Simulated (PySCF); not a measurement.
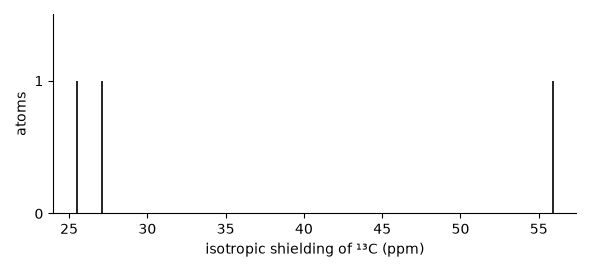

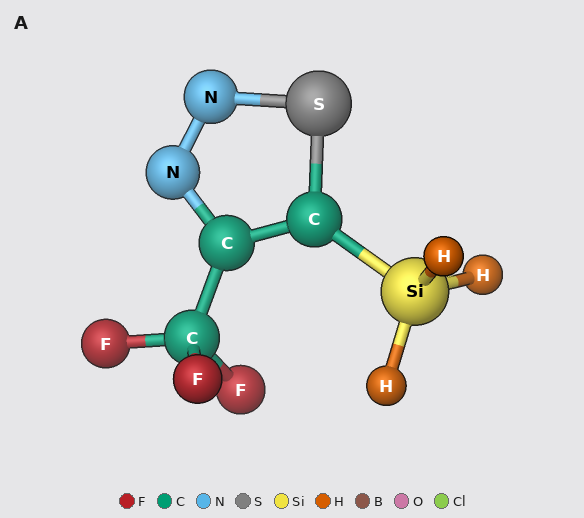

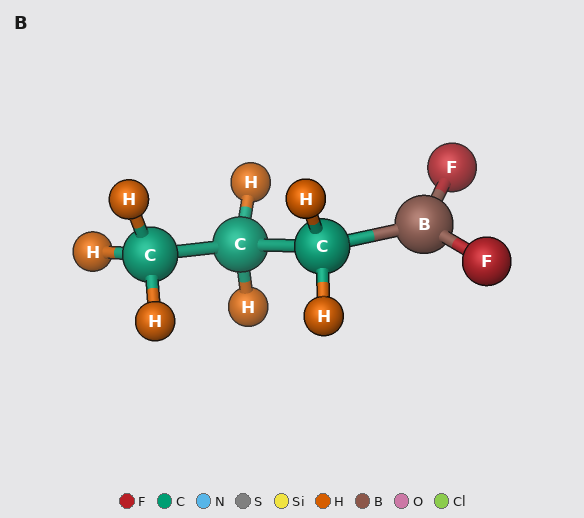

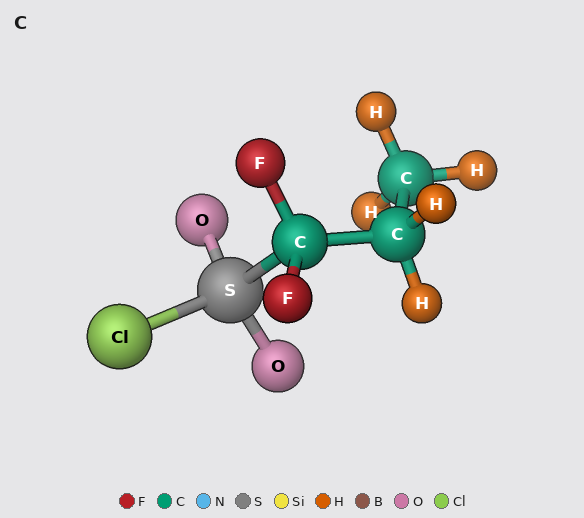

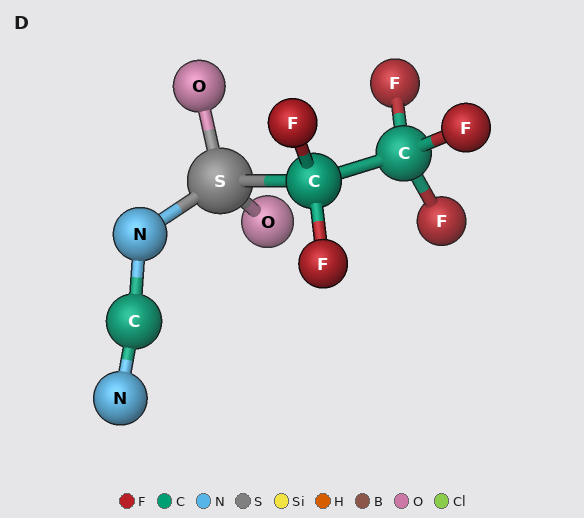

The sticks are computed shieldings of one of the molecules, for one fixed geometry (GFN2-xTB) with near-equal lines merged to their mean. Low shielding means a high chemical shift. Method: GIAO PBE0/pcSseg-1 NMR shielding, non-relativistic, gas phase (PySCF 2.14.0).

Question: Which molecule gives this pattern?

Answer: A, `FC(F)(F)c1nnsc1[SiH3]`. Its 3 C atoms give lines at 25.5, 27.1, 55.9 ppm.

The geometry is semi-empirical. Around Si such bond lengths and angles can be off by a tenth of an ångström or more and by several degrees, and values that hang on the shape move with them.

Time and hardware: 4 timed runs behind this (PBE0/pcSseg-1 NMR shielding; inputs of 13 to 14 atoms) took 29 s to 3.2 min of wall time each, on one thread (processor not recorded).
